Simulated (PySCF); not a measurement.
**CH5B2F: core binding energies at several levels of theory**

How much do the core binding energies of CH5B2F (`BCBF`) depend on the level of theory, and what does each level cost?

Computed with PySCF 2.14.0, with density-fitted response routines of our own, on a single molecule in the gas phase. Atoms count from 0, in the outputs and in this text.

## (1) The starting structure

9 atoms, charge 0, multiplicity 1; geometry from: GFN2-xTB. The atoms were then displaced at random by about 0.01 Å, so the start is not that level's minimum.

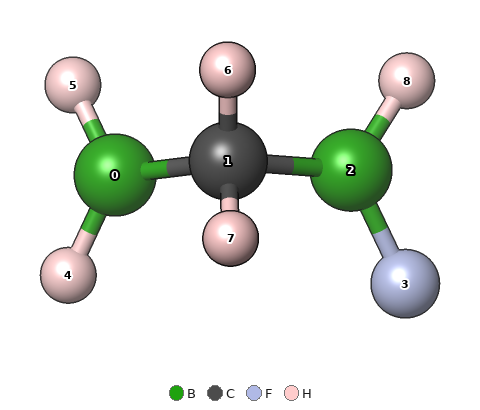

As it starts; boron green, carbon dark grey, fluorine light blue, hydrogen pink, atoms numbered.

## (2) Optimising the geometry at PBE0-D3(BJ)/def2-SVP

The job: settings as JSON, then the geometry in Å.

```
{"job": {"xc": "PBE0", "basis": "def2-SVP", "d3": "d3bj", "grid": 1, "shake": 0.01, "kind": "geom"}, "charge": 0, "multiplicity": 1}
B     -1.180440     0.221850    -0.456760
C     -0.062460    -0.636710     0.153550
B      1.168390     0.309330     0.348770
F      2.069670     0.480480    -0.640520
H     -1.333930     0.310370    -1.630820
H     -1.913580     0.862140     0.239080
H     -0.346790    -1.044520     1.118150
H      0.234310    -1.434670    -0.525580
H      1.422640     0.914570     1.360400
```

Run with:

```
$ OMP_NUM_THREADS=1 python probes_run.py task.json out
```

One launch serves the whole session: the jobs run in the order shown.

The log of the run:

```text
step   0  E = -190.32533549  max force = 0.016314
step   1  E = -190.32587361  max force = 0.011476
step   2  E = -190.32608644  max force = 0.008132
step   3  E = -190.32678407  max force = 0.002458
step   4  E = -190.32688537  max force = 0.000870
step   5  E = -190.32700651  max force = 0.000967
step   6  E = -190.32704043  max force = 0.000725
step   7  E = -190.32708298  max force = 0.001299
step   8  E = -190.32709548  max force = 0.000980
step   9  E = -190.32711379  max force = 0.000776
step  10  E = -190.32718458  max force = 0.003324
step  11  E = -190.32449222  max force = 0.020489
step  12  E = -190.32668050  max force = 0.011039
step  13  E = -190.32715220  max force = 0.006896
step  14  E = -190.32730883  max force = 0.004305
step  15  E = -190.32737051  max force = 0.001533
step  16  E = -190.32743357  max force = 0.000500
step  17  E = -190.32747786  max force = 0.000826
step  18  E = -190.32748546  max force = 0.000804
step  19  E = -190.32749245  max force = 0.000262
optimisation converged
```

Wall time 27 s (1 thread of Arm Neoverse V2, shared host); peak memory 0.34 GiB.

The steps of the relaxation: (the energy doesn't fall at every step)

| step | energy from step 0 (eV) | largest force component (eV/Å) |
| --- | --- | --- |
| 0 | 0.0000 | 0.8389 |
| 1 | -0.0146 | 0.5901 |
| 2 | -0.0204 | 0.4182 |
| 3 | -0.0394 | 0.1264 |
| 4 | -0.0422 | 0.0447 |
| 5 | -0.0455 | 0.0497 |
| 6 | -0.0464 | 0.0373 |
| 7 | -0.0476 | 0.0668 |
| 8 | -0.0479 | 0.0504 |
| 9 | -0.0484 | 0.0399 |
| 10 | -0.0503 | 0.1709 |
| 11 | 0.0229 | 1.0536 |
| 12 | -0.0366 | 0.5676 |
| 13 | -0.0494 | 0.3546 |
| 14 | -0.0537 | 0.2214 |
| 15 | -0.0554 | 0.0788 |
| 16 | -0.0571 | 0.0257 |
| 17 | -0.0583 | 0.0425 |
| 18 | -0.0585 | 0.0413 |
| 19 | -0.0587 | 0.0135 |

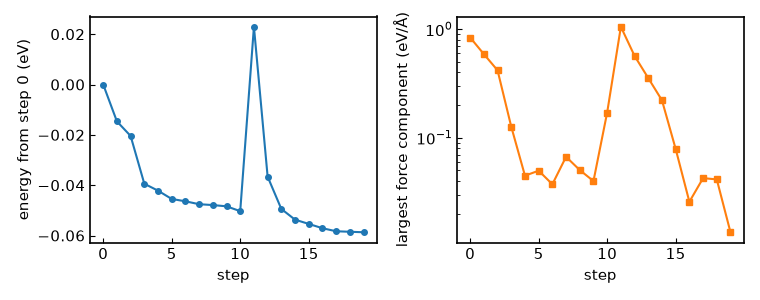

Energy and force, step by step.

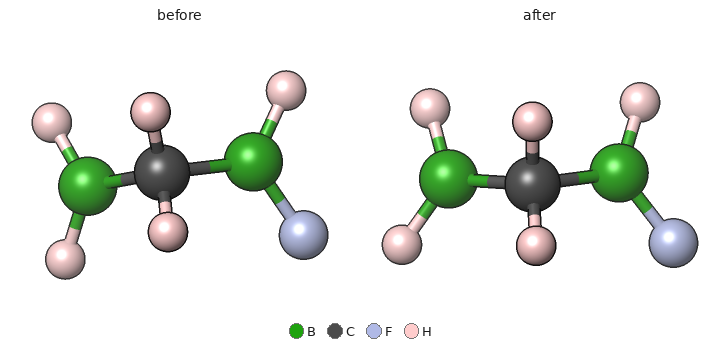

Before and after, at one scale.

Distances of close pairs at the start and the end, largest changes first:

| bond | before (Å) | after (Å) | change (Å) |
| --- | --- | --- | --- |
| B2–F3 | 1.349 | 1.325 | -0.025 |
| C1–H6 | 1.085 | 1.108 | +0.023 |
| B0–H4 | 1.187 | 1.209 | +0.022 |
| B0–C1 | 1.536 | 1.553 | +0.017 |
| B0–H5 | 1.197 | 1.210 | +0.014 |
| C1–H7 | 1.089 | 1.099 | +0.010 |
| B2–H8 | 1.206 | 1.211 | +0.005 |
| C1–B2 | 1.565 | 1.562 | -0.003 |

The end geometry stands in the next job.

| at the end point | value |
| --- | --- |
| point group (found at 0.08 Å tolerance) | C1 |
| rotational constants (GHz, main isotopes) | 20.981, 4.243, 4.170 |
| dipole moment (D) | 1.12 |

## (3) Core-electron binding energies: SCAN, X2C

The job: settings as JSON, then the geometry in Å.

```
{"job": {"kind": "xps"}, "charge": 0, "multiplicity": 1}
B     -1.261823     0.134794    -0.290562
C      0.038843    -0.643556     0.046637
B      1.190175     0.398389     0.214126
F      2.151584     0.469247    -0.694412
H     -1.774445     0.058839    -1.383305
H     -1.765143     0.863052     0.534858
H     -0.086493    -1.042265     1.072606
H      0.305495    -1.429005    -0.673671
H      1.260339     1.173696     1.141764
```

Method: delta-SCF UKS SCAN, pcX-2 on the ionised atom, pcseg-1 elsewhere, spin-free X2C.

The log of the run:

```text
ground state, core basis on atom 0 (B), 112 functions
  cycle   1  E = -190.63892162  |g| = 5.29e-01
  cycle   2  E = -190.57221655  |g| = 8.08e-01
  cycle   3  E = -190.69634143  |g| = 1.24e-01
  cycle   4  E = -190.69916713  |g| = 3.04e-02
  cycle   5  E = -190.69939439  |g| = 4.24e-03
  cycle   6  E = -190.69940043  |g| = 1.60e-03
  cycle   7  E = -190.69940036  |g| = 5.05e-04
  cycle   8  E = -190.69940106  |g| = 1.24e-04
  E(ground) = -190.69772246 Eh
hole in B 1s of atom 0
  cycle   1  E = -183.07412301  |g| = 1.15e+00
  cycle   2  E = -181.12523645  |g| = 1.96e+00
  cycle   3  E = -183.27790152  |g| = 6.41e-01
  cycle   4  E = -183.45068703  |g| = 2.60e-01
  cycle   5  E = -183.45865017  |g| = 1.80e-01
  cycle   6  E = -183.47761608  |g| = 4.53e-02
  cycle   7  E = -183.47885119  |g| = 1.84e-02
  cycle   8  E = -183.47910998  |g| = 9.08e-03
  cycle   9  E = -183.47921065  |g| = 5.15e-03
  cycle  10  E = -183.47925195  |g| = 2.76e-03
  cycle  11  E = -183.47926046  |g| = 7.96e-04
  cycle  12  E = -183.47926108  |g| = 2.24e-04
  E(ion) = -183.47784676 Eh   <S^2> = 0.8697   hole on atom = 1.000   binding energy = 196.463 eV
ground state, core basis on atom 1 (C), 112 functions
  cycle   1  E = -190.70736192  |g| = 5.70e-02
  cycle   2  E = -190.70732896  |g| = 1.81e-02
  cycle   3  E = -190.70732824  |g| = 1.84e-02
  cycle   4  E = -190.70742309  |g| = 2.10e-03
  cycle   5  E = -190.70742278  |g| = 1.99e-04
  E(ground) = -190.70422060 Eh
hole in C 1s of atom 1
  cycle   1  E = -179.47879679  |g| = 1.51e+00
  cycle   2  E = -178.97405718  |g| = 1.70e+00
  cycle   3  E = -179.98970219  |g| = 3.60e-01
  cycle   4  E = -180.01195592  |g| = 2.78e-01
  cycle   5  E = -180.03619710  |g| = 4.28e-02
  cycle   6  E = -180.03678598  |g| = 5.28e-03
  cycle   7  E = -180.03680384  |g| = 2.34e-03
  cycle   8  E = -180.03680819  |g| = 8.32e-04
  cycle   9  E = -180.03680865  |g| = 3.46e-04
  E(ion) = -180.03249377 Eh   <S^2> = 0.7658   hole on atom = 1.000   binding energy = 290.392 eV
ground state, core basis on atom 2 (B), 112 functions
  cycle   1  E = -190.70404529  |g| = 5.35e-02
  cycle   2  E = -190.70380962  |g| = 4.84e-02
  cycle   3  E = -190.70418151  |g| = 2.37e-02
  cycle   4  E = -190.70426583  |g| = 6.04e-03
  cycle   5  E = -190.70427527  |g| = 6.51e-04
  cycle   6  E = -190.70427614  |g| = 1.55e-04
  E(ground) = -190.70299733 Eh
hole in B 1s of atom 2
  cycle   1  E = -183.03313785  |g| = 1.16e+00
  cycle   2  E = -181.13600594  |g| = 1.88e+00
  cycle   3  E = -183.24311736  |g| = 4.89e-01
  cycle   4  E = -183.40179393  |g| = 2.07e-01
  cycle   5  E = -183.41104171  |g| = 1.79e-01
  cycle   6  E = -183.42303748  |g| = 4.53e-02
  cycle   7  E = -183.42387525  |g| = 1.00e-02
  cycle   8  E = -183.42393544  |g| = 5.48e-03
  cycle   9  E = -183.42395605  |g| = 2.65e-03
  cycle  10  E = -183.42396403  |g| = 1.15e-03
  cycle  11  E = -183.42396550  |g| = 3.45e-04
  E(ion) = -183.42450985 Eh   <S^2> = 0.7922   hole on atom = 1.000   binding energy = 198.058 eV
ground state, core basis on atom 3 (F), 112 functions
  cycle   1  E = -190.75130233  |g| = 1.26e-01
  cycle   2  E = -190.75021365  |g| = 1.07e-01
  cycle   3  E = -190.75112566  |g| = 6.70e-02
  cycle   4  E = -190.75171920  |g| = 2.52e-03
  cycle   5  E = -190.75171953  |g| = 6.67e-04
  cycle   6  E = -190.75171994  |g| = 9.55e-05
  E(ground) = -190.75145347 Eh
hole in F 1s of atom 3
  cycle   1  E = -164.38526619  |g| = 2.58e+00
  cycle   2  E = -164.32656849  |g| = 2.10e+00
  cycle   3  E = -165.21635887  |g| = 3.42e-01
  cycle   4  E = -165.22288755  |g| = 2.64e-01
  cycle   5  E = -165.26762379  |g| = 3.01e-02
  cycle   6  E = -165.26818181  |g| = 5.92e-03
  cycle   7  E = -165.26819940  |g| = 2.59e-03
  cycle   8  E = -165.26820330  |g| = 7.33e-04
  cycle   9  E = -165.26820323  |g| = 2.11e-04
  E(ion) = -165.27559596 Eh   <S^2> = 0.7565   hole on atom = 1.000   binding energy = 693.233 eV
```

It took 10 s on 1 thread of Arm Neoverse V2, shared host; peak memory 0.38 GiB.

The holes in one table. −ε is the ground-state orbital energy:

| hole | stands for | environment | ΔSCF (eV) | −ε (eV) | ⟨S²⟩ |
| --- | --- | --- | --- | --- | --- |
| B1s on B0 | B0 | boron bonded to C, 2 H | 196.46 (doubtful) | 180.6 | 0.870 |
| C1s on C1 | C1 | sp3 CH2 bonded to 2 B | 290.39 | 273.2 | 0.766 |
| B1s on B2 | B2 | boron bonded to C, F, H | 198.06 | 181.8 | 0.792 |
| F1s on F3 | F3 | fluorine bonded to B | 693.23 | 667.0 | 0.757 |

Doubtful: the ion did not converge, its hole moved, or its ⟨S²⟩ is well above 0.75.

## (4) Core-electron binding energies: B3LYP, X2C

Same as in step 3 but for these lines:

```diff
@@ -1,2 +1,2 @@
-{"job": {"kind": "xps"}, "charge": 0, "multiplicity": 1}
+{"job": {"kind": "xps", "xc": "B3LYP"}, "charge": 0, "multiplicity": 1}
 B     -1.261823     0.134794    -0.290562
```

With the program's defaults for keys left out, this is: delta-SCF UKS B3LYP, pcX-2 on the ionised atom, pcseg-1 elsewhere, spin-free X2C.

The log of the run:

```text
ground state, core basis on atom 0 (B), 112 functions
  cycle   1  E = -190.74264318  |g| = 4.84e-01
  cycle   2  E = -190.70315425  |g| = 6.95e-01
  cycle   3  E = -190.79027782  |g| = 7.75e-02
  cycle   4  E = -190.79131524  |g| = 2.81e-02
  cycle   5  E = -190.79149997  |g| = 2.77e-03
  cycle   6  E = -190.79150257  |g| = 1.03e-03
  cycle   7  E = -190.79150283  |g| = 1.15e-04
  E(ground) = -190.79126839 Eh
hole in B 1s of atom 0
  cycle   1  E = -183.15222226  |g| = 1.15e+00
  cycle   2  E = -181.41308071  |g| = 1.87e+00
  cycle   3  E = -183.39412741  |g| = 5.62e-01
  cycle   4  E = -183.53867786  |g| = 2.19e-01
  cycle   5  E = -183.55305074  |g| = 1.09e-01
  cycle   6  E = -183.55781323  |g| = 3.37e-02
  cycle   7  E = -183.55840537  |g| = 1.05e-02
  cycle   8  E = -183.55847958  |g| = 3.43e-03
  cycle   9  E = -183.55850827  |g| = 1.59e-03
  cycle  10  E = -183.55852077  |g| = 7.04e-04
  cycle  11  E = -183.55852333  |g| = 2.86e-04
  E(ion) = -183.55830664 Eh   <S^2> = 0.7823   hole on atom = 1.000   binding energy = 196.819 eV
ground state, core basis on atom 1 (C), 112 functions
  cycle   1  E = -190.79713018  |g| = 4.12e-02
  cycle   2  E = -190.79712404  |g| = 1.17e-02
  cycle   3  E = -190.79712159  |g| = 1.22e-02
  cycle   4  E = -190.79715621  |g| = 1.51e-03
  cycle   5  E = -190.79715617  |g| = 2.05e-04
  E(ground) = -190.79690293 Eh
hole in C 1s of atom 1
  cycle   1  E = -179.57229038  |g| = 1.51e+00
  cycle   2  E = -179.17491063  |g| = 1.65e+00
  cycle   3  E = -180.09405129  |g| = 2.80e-01
  cycle   4  E = -180.11423477  |g| = 1.71e-01
  cycle   5  E = -180.12331970  |g| = 2.42e-02
  cycle   6  E = -180.12354334  |g| = 2.56e-03
  cycle   7  E = -180.12354870  |g| = 1.02e-03
  cycle   8  E = -180.12355040  |g| = 3.60e-04
  E(ion) = -180.12327086 Eh   <S^2> = 0.7586   hole on atom = 1.000   binding energy = 290.444 eV
ground state, core basis on atom 2 (B), 112 functions
  cycle   1  E = -190.79644026  |g| = 3.51e-02
  cycle   2  E = -190.79644361  |g| = 1.77e-02
  cycle   3  E = -190.79647722  |g| = 1.31e-02
  cycle   4  E = -190.79650569  |g| = 2.71e-03
  cycle   5  E = -190.79650737  |g| = 3.03e-04
  E(ground) = -190.79638317 Eh
hole in B 1s of atom 2
  cycle   1  E = -183.11142196  |g| = 1.16e+00
  cycle   2  E = -181.35789772  |g| = 1.81e+00
  cycle   3  E = -183.34627520  |g| = 4.66e-01
  cycle   4  E = -183.49490099  |g| = 1.41e-01
  cycle   5  E = -183.49961585  |g| = 1.16e-01
  cycle   6  E = -183.50430969  |g| = 3.64e-02
  cycle   7  E = -183.50482822  |g| = 5.22e-03
  cycle   8  E = -183.50485088  |g| = 1.71e-03
  cycle   9  E = -183.50485569  |g| = 1.03e-03
  cycle  10  E = -183.50485738  |g| = 3.97e-04
  E(ion) = -183.50477035 Eh   <S^2> = 0.7646   hole on atom = 1.000   binding energy = 198.415 eV
ground state, core basis on atom 3 (F), 112 functions
  cycle   1  E = -190.84781104  |g| = 8.49e-02
  cycle   2  E = -190.84757972  |g| = 5.48e-02
  cycle   3  E = -190.84777868  |g| = 3.97e-02
  cycle   4  E = -190.84799352  |g| = 2.70e-03
  cycle   5  E = -190.84799394  |g| = 3.75e-04
  E(ground) = -190.84801329 Eh
hole in F 1s of atom 3
  cycle   1  E = -164.49084991  |g| = 2.60e+00
  cycle   2  E = -164.55702587  |g| = 2.06e+00
  cycle   3  E = -165.36062229  |g| = 2.62e-01
  cycle   4  E = -165.37000425  |g| = 1.47e-01
  cycle   5  E = -165.38242064  |g| = 1.28e-02
  cycle   6  E = -165.38250362  |g| = 1.93e-03
  cycle   7  E = -165.38250618  |g| = 4.64e-04
  E(ion) = -165.38263347 Eh   <S^2> = 0.7543   hole on atom = 1.000   binding energy = 692.948 eV
```

Wall time 9.8 s (1 thread of Arm Neoverse V2, shared host); peak memory 0.42 GiB.

Binding energies by hole, beside the orbital energy of the ground state; the difference holds orbital relaxation and, for a density functional, its self-interaction error:

| hole | stands for | environment | ΔSCF (eV) | −ε (eV) | ⟨S²⟩ |
| --- | --- | --- | --- | --- | --- |
| B1s on B0 | B0 | boron bonded to C, 2 H | 196.82 | 184.2 | 0.782 |
| C1s on C1 | C1 | sp3 CH2 bonded to 2 B | 290.44 | 276.5 | 0.759 |
| B1s on B2 | B2 | boron bonded to C, F, H | 198.41 | 185.4 | 0.765 |
| F1s on F3 | F3 | fluorine bonded to B | 692.95 | 672.5 | 0.754 |

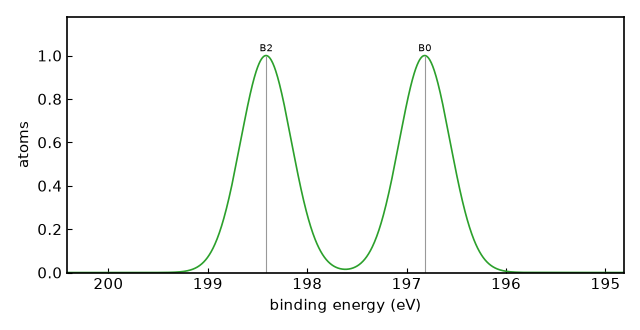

The B1s photoelectron lines, weighted by the number of atoms. Lines are broadened to a width of 0.60 eV (Gaussian).

## (5) Core holes by ΔSCF: PBE0, X2C

Same as in step 4 but for these lines:

```diff
@@ -1,2 +1,2 @@
-{"job": {"kind": "xps", "xc": "B3LYP"}, "charge": 0, "multiplicity": 1}
+{"job": {"kind": "xps", "xc": "PBE0"}, "charge": 0, "multiplicity": 1}
 B     -1.261823     0.134794    -0.290562
```

With the program's defaults for keys left out, this is: delta-SCF UKS PBE0, pcX-2 on the ionised atom, pcseg-1 elsewhere, spin-free X2C.

The log of the run:

```text
ground state, core basis on atom 0 (B), 112 functions
  cycle   1  E = -190.51126693  |g| = 4.37e-01
  cycle   2  E = -190.48975727  |g| = 5.84e-01
  cycle   3  E = -190.55012587  |g| = 6.22e-02
  cycle   4  E = -190.55077142  |g| = 2.40e-02
  cycle   5  E = -190.55090719  |g| = 2.36e-03
  cycle   6  E = -190.55090823  |g| = 7.49e-04
  cycle   7  E = -190.55090869  |g| = 1.06e-04
  E(ground) = -190.55070767 Eh
hole in B 1s of atom 0
  cycle   1  E = -182.93652499  |g| = 1.15e+00
  cycle   2  E = -181.36482395  |g| = 1.77e+00
  cycle   3  E = -183.18240859  |g| = 5.43e-01
  cycle   4  E = -183.32498453  |g| = 1.92e-01
  cycle   5  E = -183.33746343  |g| = 9.66e-02
  cycle   6  E = -183.34105236  |g| = 2.93e-02
  cycle   7  E = -183.34152565  |g| = 1.09e-02
  cycle   8  E = -183.34162951  |g| = 4.86e-03
  cycle   9  E = -183.34170026  |g| = 2.44e-03
  cycle  10  E = -183.34173343  |g| = 8.94e-04
  cycle  11  E = -183.34173617  |g| = 3.32e-04
  E(ion) = -183.34154579 Eh   <S^2> = 0.8067   hole on atom = 1.000   binding energy = 196.171 eV
ground state, core basis on atom 1 (C), 112 functions
  cycle   1  E = -190.55723669  |g| = 5.72e-02
  cycle   2  E = -190.55723581  |g| = 8.55e-03
  cycle   3  E = -190.55723131  |g| = 9.81e-03
  cycle   4  E = -190.55725320  |g| = 1.01e-03
  cycle   5  E = -190.55725453  |g| = 1.10e-04
  E(ground) = -190.55703087 Eh
hole in C 1s of atom 1
  cycle   1  E = -179.35138567  |g| = 1.51e+00
  cycle   2  E = -179.07376516  |g| = 1.53e+00
  cycle   3  E = -179.87588962  |g| = 2.63e-01
  cycle   4  E = -179.89566065  |g| = 1.44e-01
  cycle   5  E = -179.90211895  |g| = 2.10e-02
  cycle   6  E = -179.90229129  |g| = 2.41e-03
  cycle   7  E = -179.90229692  |g| = 1.06e-03
  cycle   8  E = -179.90229846  |g| = 3.69e-04
  E(ion) = -179.90204626 Eh   <S^2> = 0.7613   hole on atom = 1.000   binding energy = 289.937 eV
ground state, core basis on atom 2 (B), 112 functions
  cycle   1  E = -190.55612701  |g| = 4.72e-02
  cycle   2  E = -190.55613637  |g| = 1.67e-02
  cycle   3  E = -190.55616008  |g| = 1.39e-02
  cycle   4  E = -190.55619651  |g| = 2.23e-03
  cycle   5  E = -190.55619755  |g| = 2.81e-04
  E(ground) = -190.55611859 Eh
hole in B 1s of atom 2
  cycle   1  E = -182.89704744  |g| = 1.16e+00
  cycle   2  E = -181.28936417  |g| = 1.72e+00
  cycle   3  E = -183.13174331  |g| = 4.65e-01
  cycle   4  E = -183.28054378  |g| = 1.29e-01
  cycle   5  E = -183.28514180  |g| = 1.00e-01
  cycle   6  E = -183.28868028  |g| = 3.43e-02
  cycle   7  E = -183.28913838  |g| = 5.76e-03
  cycle   8  E = -183.28917235  |g| = 2.04e-03
  cycle   9  E = -183.28918185  |g| = 1.12e-03
  cycle  10  E = -183.28918534  |g| = 5.50e-04
  cycle  11  E = -183.28918589  |g| = 1.48e-04
  E(ion) = -183.28913274 Eh   <S^2> = 0.7743   hole on atom = 1.000   binding energy = 197.745 eV
ground state, core basis on atom 3 (F), 112 functions
  cycle   1  E = -190.60838130  |g| = 1.11e-01
  cycle   2  E = -190.60823434  |g| = 4.67e-02
  cycle   3  E = -190.60822948  |g| = 4.74e-02
  cycle   4  E = -190.60853593  |g| = 1.72e-03
  cycle   5  E = -190.60853708  |g| = 3.05e-04
  E(ground) = -190.60862307 Eh
hole in F 1s of atom 3
  cycle   1  E = -164.27107929  |g| = 2.60e+00
  cycle   2  E = -164.43209985  |g| = 1.95e+00
  cycle   3  E = -165.14974386  |g| = 2.32e-01
  cycle   4  E = -165.15871515  |g| = 1.13e-01
  cycle   5  E = -165.16596481  |g| = 1.06e-02
  cycle   6  E = -165.16602045  |g| = 1.66e-03
  cycle   7  E = -165.16602199  |g| = 4.64e-04
  E(ion) = -165.16618792 Eh   <S^2> = 0.7549   hole on atom = 1.000   binding energy = 692.324 eV
```

It took 9.6 s on 1 thread of Arm Neoverse V2, shared host; peak memory 0.42 GiB.

The holes in one table. −ε is the ground-state orbital energy:

| hole | stands for | environment | ΔSCF (eV) | −ε (eV) | ⟨S²⟩ |
| --- | --- | --- | --- | --- | --- |
| B1s on B0 | B0 | boron bonded to C, 2 H | 196.17 | 185.1 | 0.807 |
| C1s on C1 | C1 | sp3 CH2 bonded to 2 B | 289.94 | 277.9 | 0.761 |
| B1s on B2 | B2 | boron bonded to C, F, H | 197.74 | 186.3 | 0.774 |
| F1s on F3 | F3 | fluorine bonded to B | 692.32 | 674.9 | 0.755 |

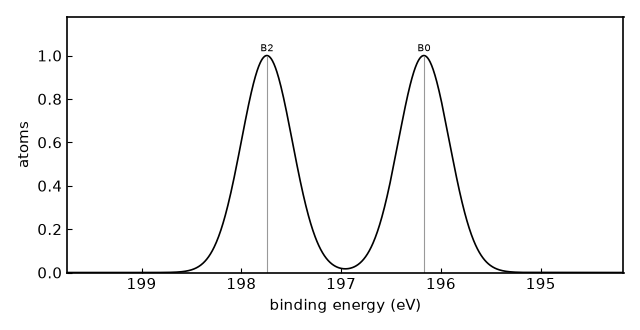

The B1s photoelectron lines, weighted by the number of atoms. Lines are broadened to a width of 0.60 eV (Gaussian).

(Continued in part 2 of 3.)
